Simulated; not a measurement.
Input

```
crystal:
  periodic: [false, false, false]
  atoms:
    - {symbol: C, position_ang: [-1.485007, -0.377025, -1.175353]}
    - {symbol: O, position_ang: [-1.521239, -0.028600, 0.184545]}
    - {symbol: Ga, position_ang: [-0.053490, 0.284072, 1.134593]}
    - {symbol: C, position_ang: [1.768872, 0.188750, 0.450492]}
    - {symbol: Cl, position_ang: [-0.528728, 0.789184, 3.157798]}
    - {symbol: H, position_ang: [-1.963758, -1.351078, -1.323301]}
    - {symbol: H, position_ang: [-2.036483, 0.363497, -1.764763]}
    - {symbol: H, position_ang: [-0.467682, -0.439583, -1.586570]}
    - {symbol: H, position_ang: [1.917452, 0.944964, -0.322756]}
    - {symbol: H, position_ang: [2.479729, 0.360251, 1.257884]}
    - {symbol: H, position_ang: [1.955535, -0.791431, 0.008132]}
basis:
  gaussian: {orbitals: def2-TZVPP}
hamiltonian: {xc: pbe0, dispersion: d4}
output: {orbitals: {seedname: orbitals}}
```

Launched as:

```sh
dft run in.yaml --threads 4 --pin off --events-out ev --progress --plain --max-ram 10444MiB
```

Geometry: PBE0-D4/def2-TZVP.

Method: RKS PBE0-D4/def2-TZVPP.

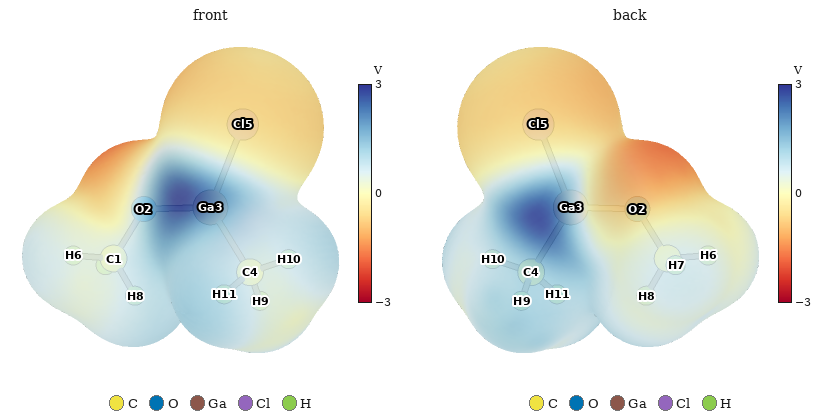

C₂H₆ClGaO (SMILES C[O][Ga]([CH3])[Cl]). The electrostatic potential painted on the density surface at 0.002 e/bohr³, seen from the front and from behind; red is negative and blue positive.

Which sites attract a positive test charge, and which a negative one?

Answer. A positive charge is drawn to the negative regions and a negative charge to the positive ones. The most negative region (about −1.6 V, or −37 kcal/mol for a unit charge) lies over O2, the most positive (about +2.7 V, or +62 kcal/mol for a unit charge) over Ga3. O2 is a likely acceptor of a hydrogen bond.

The PBE0-D4/def2-TZVPP single point behind this (11 atoms in its input) took 1.5 s (wall time) on 4 threads of AMD EPYC 9R45. The host was shared with other jobs. The program was a development build.
